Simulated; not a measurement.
# Thickness series of a TaC/MoSe2/HfN junction, part 2 of 6

How fast does the current through TaC/MoSe2/HfN fall with each added layer? The lower electrode is TaC rock salt(111), the upper one HfN rock salt(111); the barrier is MoSe2 2H layers (two layers in the relaxed core). In the first transport cell, after relaxation, the nearest pair of electrode and barrier is C–Se at 3.30 Å, at a slant, too long for a bond, at the lower face and Hf–Se at 2.66 Å, along the normal, at the upper one. A gap without bonds adds to the barrier. All share a net of side 3.3 Å, which strains the lower electrode by +4.2 %, the upper one by +3.0 % and the barrier by +0.0 %, against typed lattice constants near PBE's. The first steps treat the bulk electrodes alone.

PBE+D3(BJ) DFT, plane waves, PAW files (the session's first sound run).

So far: Set-up; Layer spacing of the electrode, electrode TaC rock salt(111).

## 3. Layer spacing of the electrode, electrode HfN rock salt(111)

System of this step: HfN. The structure is trigonal, space group R-3m (No. 166). The conventional cell has a = 3.300 Å, b = 3.300 Å, c = 7.680 Å, α = 90.00°, β = 90.00°, γ = 120.00°. Nearest to Hf lie 6 N at 2.30 Å. Nearest to N lie 6 Hf at 2.30 Å. Farther neighbours and most contacts between anions are not listed.

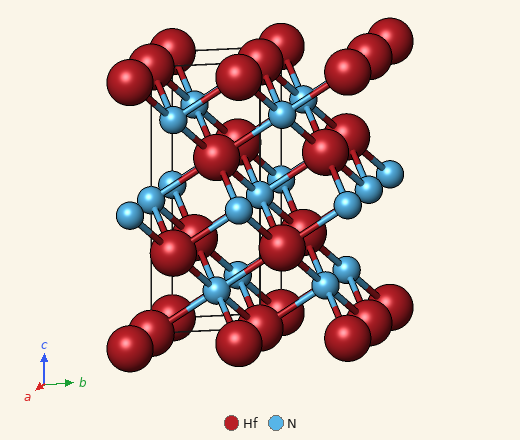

The cell of this step (hafnium red, nitrogen blue). Bonds to atoms that aren't drawn are left out. 2×2×1 cells are drawn. Some periodic images of atoms are drawn too.

The electrode is held to the junction's net and relaxed along the normal; its spacing is used for the ideal lead layers.

File input.yaml:

```yaml
crystal:
  lattice:
    - [3.3, 0.0, 0.0]
    - [-1.65, 2.8578838325, 0.0]
    - [0.0, 0.0, 7.6802019633]
  atoms:
    - { symbol: Hf, position: [0.0, 0.0, 0.0] }
    - { symbol: "N", position: [0.3333333333, 0.6666666667, 0.1666666667] }
    - { symbol: Hf, position: [0.6666666667, 0.3333333333, 0.3333333333] }
    - { symbol: "N", position: [0.0, 0.0, 0.5] }
    - { symbol: Hf, position: [0.3333333333, 0.6666666667, 0.6666666667] }
    - { symbol: "N", position: [0.6666666667, 0.3333333333, 0.8333333333] }
kpoints:
  mp_grid: { grid: [12, 12, 4] }
scf:
  occupations: { method: fermi_dirac, width: 0.1 }
  max_iter: 150
hamiltonian:
  xc: pbe
  dispersion: d3bj
relax:
  f_tol: 0.01
  max_steps: 40
  cell: { fix: [a, b, angles] }
```

The run is started by

```console
dft run input.yaml --threads 4 --pin off --max-ram 12288MiB --backend cpu --events-out ev --progress --plain --runs-dir out
```

Numbers of over 12 decimals in the logs are rounded to 6 here.

Output:

```text
[...]
Crystal: 6 atoms, lattice volume = 72.432 Å³
Basis set: ecut = 420 eV, 1429 PW (Γ), exchange–correlation on 48×48×108 points (8 copies of the dense FFT grid, shifted against one another)
Bands: 56, of which v1, the nominal top of the filled ones, is band 47 counted from 1 (46 counted from 0)
Symmetry: 36 space group operations
[...]
k-points: 69 of 576
[...]
SCF iter   1: F=—  HF=-48328.183463 eV  |F-HF|=—  |Δ(HF+E_count)|=         —  Δρ=6.03e-3  dr2=3.33e-2  ethr=1.77e-3  ⟨swp⟩=4.9  Hψ=11617  notcnv=0  defer=4
[...]
SCF iter   7: F=-48328.175406 eV  HF=-48328.175406 eV  |F-HF|=3.77e-8  |Δ(HF+E_count)|=   5.07e-8  Δρ=8.07e-6  dr2=5.53e-8  ethr=1.08e-10  ⟨swp⟩=6.0  Hψ=16434  notcnv=0
SCF 1 converged in 7 iterations: F = -48328.175406 eV  dr2 = 5.53e-8
[...]
relax step   1: F+E_penalty+E_count = -48328.17540590 eV  Δ(F+E_penalty+E_count) = +0.000e0 eV  max|allowed force component| = 6.650e-27 eV/Å  Δτ_max = 0.0000 Å  P = -11.581 GPa  Ω = 72.432 Å³  fix = [a, b, alpha, beta, gamma]  reactions: a -15.731, b -15.731 GPa  (7 SCF iters, dr2 threshold 1.00e-7 eV, accepted)
Crystal: 6 atoms, lattice volume = 71.188 Å³
Basis set: ecut = 420 eV, 1417 PW (Γ), exchange–correlation on 48×48×108 points (8 copies of the dense FFT grid, shifted against one another)
[...]
SCF iter   7: F=-48328.175934 eV  HF=-48328.175934 eV  |F-HF|=1.92e-8  |Δ(HF+E_count)|=   1.26e-7  Δρ=6.45e-6  dr2=1.87e-8  ethr=3.15e-10  ⟨swp⟩=4.5  Hψ=14058  notcnv=0
SCF 2 converged in 7 iterations: F = -48328.175934 eV  dr2 = 1.87e-8
relax step   2: F+E_penalty+E_count = -48328.17593370 eV  Δ(F+E_penalty+E_count) = -5.278e-4 eV  max|allowed force component| = 2.292e-27 eV/Å  Δτ_max = 0.0000 Å  P = -7.464 GPa  Ω = 71.188 Å³  energy of the carried Pulay correction = +3.542e-3 eV  fix = [a, b, alpha, beta, gamma]  (7 SCF iters, dr2 threshold 6.00e-7 eV, rejected (line search))
Crystal: 6 atoms, lattice volume = 71.882 Å³
[...]
SCF iter   9: F=-48328.182735 eV  HF=-48328.182735 eV  |F-HF|=0.00e0  |Δ(HF+E_count)|=  3.64e-11  Δρ=1.31e-7  dr2=8.76e-12  ethr=1.00e-12  ⟨swp⟩=4.6  Hψ=14220  notcnv=0
SCF 3 converged in 9 iterations: F = -48328.182735 eV  dr2 = 8.76e-12
relax step   3: F+E_penalty+E_count = -48328.18273512 eV  Δ(F+E_penalty+E_count) = -7.329e-3 eV  max|allowed force component| = 4.450e-29 eV/Å  Δτ_max = 0.0000 Å  P = -9.806 GPa  Ω = 71.882 Å³  energy of the carried Pulay correction = +1.558e-3 eV  fix = [a, b, alpha, beta, gamma]  reactions: a -14.678, b -14.678 GPa  (9 SCF iters, accepted)
[...]
relax step   4: F+E_penalty+E_count = -48328.18276833 eV  Δ(F+E_penalty+E_count) = -3.321e-5 eV  max|allowed force component| = 1.989e-27 eV/Å  Δτ_max = 0.0000 Å  P = -9.770 GPa  Ω = 71.871 Å³  energy of the carried Pulay correction = +1.589e-3 eV  fix = [a, b, alpha, beta, gamma]  reactions: a -14.656, b -14.656 GPa  (3 SCF iters, dr2 threshold 1.02e-8 eV, accepted)
[...]
relax step   5: F+E_penalty+E_count = -48328.18134656 eV  Δ(F+E_penalty+E_count) = +1.422e-3 eV  max|allowed force component| = 9.612e-29 eV/Å  Δτ_max = 0.0000 Å  P = -9.797 GPa  Ω = 71.871 Å³  fix = [a, b, alpha, beta, gamma]  reactions: a -14.669, b -14.669 GPa  stress off target by 5.31e-2 GPa on what of the cell is left free  SCF on the basis re-selected at this cell (its energy is not comparable with the rows above)  (6 SCF iters)
[...]
relax step   6: F+E_penalty+E_count = -48328.18137360 eV  Δ(F+E_penalty+E_count) = -2.704e-5 eV  max|allowed force component| = 5.080e-28 eV/Å  Δτ_max = 0.0000 Å  P = -9.768 GPa  Ω = 71.862 Å³  energy of the carried Pulay correction = +2.556e-5 eV  fix = [a, b, alpha, beta, gamma]  reactions: a -14.652, b -14.652 GPa  (3 SCF iters, dr2 threshold 7.06e-9 eV, accepted)
[...]
SCF iter   5: F=-48328.181328 eV  HF=-48328.181328 eV  |F-HF|=7.28e-12  |Δ(HF+E_count)|=  2.91e-11  Δρ=2.20e-7  dr2=1.04e-11  ethr=1.00e-12  ⟨swp⟩=5.7  Hψ=15965  notcnv=0
SCF 7 converged in 5 iterations: F = -48328.181328 eV  dr2 = 1.04e-11
relax step   7: F+E_penalty+E_count = -48328.18132835 eV  Δ(F+E_penalty+E_count) = +4.526e-5 eV  max|allowed force component| = 9.735e-29 eV/Å  Δτ_max = 0.0000 Å  P = -9.768 GPa  Ω = 71.862 Å³  fix = [a, b, alpha, beta, gamma]  reactions: a -14.652, b -14.652 GPa  stress off target by 8.55e-4 GPa on what of the cell is left free  SCF on the basis re-selected at this cell (its energy is not comparable with the rows above)  (5 SCF iters)
[...]
SCF converged after 5 iterations
Free energy (F): -48328.181328 eV
[...]
Internal energy: -48328.122598 eV  (E = F + TS)
E sigma→0 (E₀):  -48328.151963 eV
Entropy (-TS):   -0.058730 eV (-9.788 meV/atom)
Fermi energy:    22.957535 eV
[...]
--- Stress (GPa, compression-positive) ---
      -14.652011       0.000000       0.000000
        0.000000     -14.652011      -0.000000
        0.000000      -0.000000      -0.000855
  P = ⅓ Tr σ = -9.7683 GPa (-97.683 kbar)
--- Relaxed structure (5 steps of the walk, 4 accepted, 2 SCFs on fresh bases) ---
[...]
cell:  # Å, volume = 71.8624 Å³
    - [3.300000, 0, 0]
    - [-1.650000, 2.857884, 0]
    - [0, 0, 7.619794]
  atoms:
    - { symbol: Hf, position: [0, 0, 0] }
    - { symbol: N, position: [0.333333, 0.666667, 0.166667] }
    - { symbol: Hf, position: [0.666667, 0.333333, 0.333333] }
    - { symbol: N, position: [0, 0, 0.5] }
    - { symbol: Hf, position: [0.333333, 0.666667, 0.666667] }
    - { symbol: N, position: [0.666667, 0.333333, 0.833333] }
```

The job ended after 24 s (4 threads of Arm Neoverse V1, shared host; peak memory 0.56 GiB; 93 s of CPU time).

This run has no spin polarisation although its electron count is odd.

Step by step:

```tsv
step	energy less that of the first step (eV)	largest force component (eV/Å)	pressure (GPa)	volume (Å³)
1	0.0000	0.0000	-11.58	72.43
2	-0.0005	0.0000	-7.46	71.19
3	-0.0073	0.0000	-9.81	71.88
4	-0.0074	0.0000	-9.77	71.87
5*	-0.0059	0.0000	-9.80	71.87
6	-0.0060	0.0000	-9.77	71.86
7*	-0.0059	0.0000	-9.77	71.86
```

Relaxation steps marked * repeat the geometry before them on a plane-wave basis chosen anew for their cell, so energy and pressure can jump there. Relaxation step 2 was tried and not accepted.

The run keeps the 36 symmetry operations that it works with, so distortions that break them were not tested.

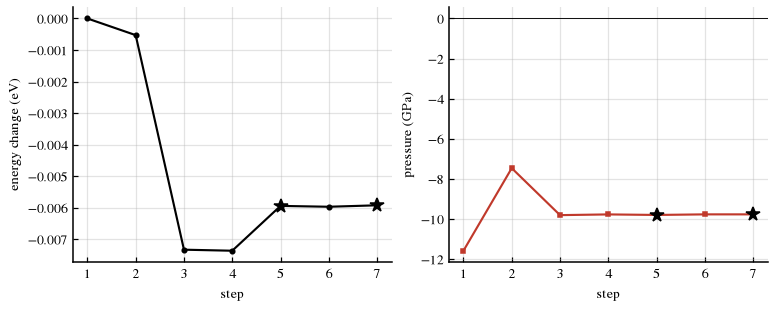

Energy and pressure along the relaxation. Stars mark steps on a basis chosen anew.

```tsv
conventional cell, symmetrised	before	after	change
a (Å)	3.300	3.300	+0.0 %
b (Å)	3.300	3.300	+0.0 %
c (Å)	7.680	7.620	-0.8 %
volume (Å³/atom)	12.07	11.98	-0.8 %
```

The relaxed structure:

```xyz
6
Lattice="3.3000 0.0000 0.0000 -1.6500 2.8579 0.0000 0.0000 0.0000 7.6198" Properties=species:S:1:pos:R:3 pbc="T T T"
Hf    0.0000    0.0000    0.0000
N     0.0000    1.9053    1.2700
Hf    1.6500    0.9526    2.5399
N     0.0000    0.0000    3.8099
Hf    0.0000    1.9053    5.0799
N     1.6500    0.9526    6.3498
```

Numbers from this step:

| Property | Result |
| --- | --- |
| free energy | -48328.1813 eV |
| Fermi energy | 22.96 eV |
| pressure | -9.768 GPa |

(Part 2 of 6 ends here.)

[Logs are printed without paths, hosts, clocks, repeated set-up lines and the standing remarks that a program may print on its own settings, such as how far it seeks lower states.]

[Hosts, paths, dates, database ids (printed as entryN), source tags and the programs' standing remarks are cut or masked in the printed files.]
